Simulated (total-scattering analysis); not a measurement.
# The surroundings of an atom in liquid P

64 atoms of liquid P at 900 K were simulated by ab initio molecular dynamics, DFT, PBE, plane waves, PAW, Langevin thermostat, no spin, fixed volume, run in the unnamed code. The density is 1.87 g/cm³. All curves are averages over 0.8 ps. Such a short run of a small cell gives bond lengths well, but not slow rearrangements or the number of rare bonds. How it was made: a classical melt of Si with the elements renamed and the cell rescaled, rescaled to the set density and run at 1170 K first.

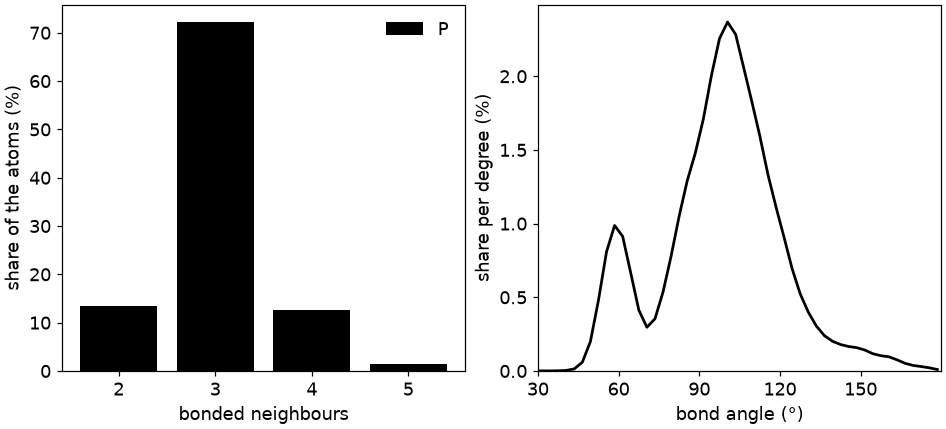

Two atoms count as bonded up to 2.72 Å for P–P, the first minimum of their pair function. 72 % of the P atoms have three neighbours (3.02 on average). The angles between two bonds at an atom cluster around 59° and 101°. An angle near 60° belongs to three atoms that are all neighbours of one another, as in dense packings.

Cost of the run (unnamed code, dynamics stopped short of 565 steps, PBE, P, 64 atoms, k-mesh 1×1×1, cutoff 420 eV): 68 min of wall time on 4 threads of Arm Neoverse V2, shared host.
